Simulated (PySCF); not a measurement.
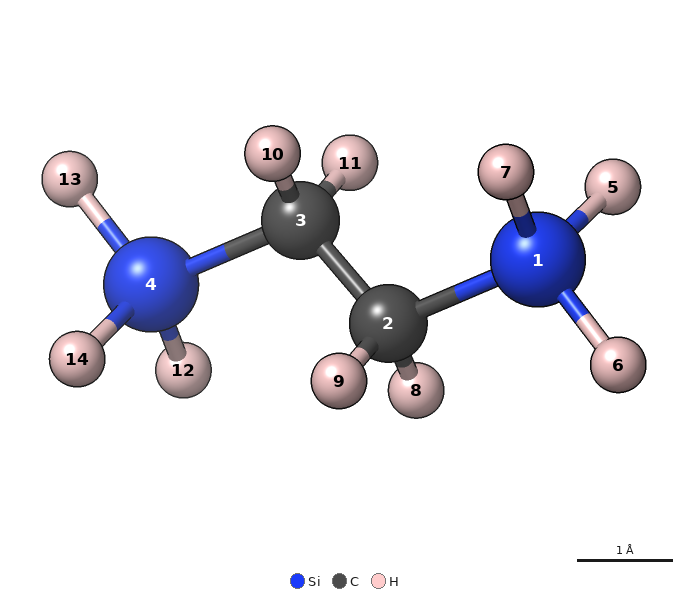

Atoms carry their numbers in the input. The computed structure is the end point of a PBE0-D3(BJ)/def2-SVP optimisation. No frequency run is at hand to confirm it as a minimum.

Give these bond angles: Si1–C2–C3, C3–C2–H8, Si1–C2–H8, C2–Si1–H6, C2–Si1–H5.

```
    angle  degrees
Si1–C2–C3    113.8
 C3–C2–H8    110.8
Si1–C2–H8    107.8
C2–Si1–H6    110.8
C2–Si1–H5    110.2
```

Run time: the PBE0-D3(BJ)/def2-SVP geometry optimisation behind this (14 atoms in its input) took 30 s (wall time) on one thread (processor not recorded).
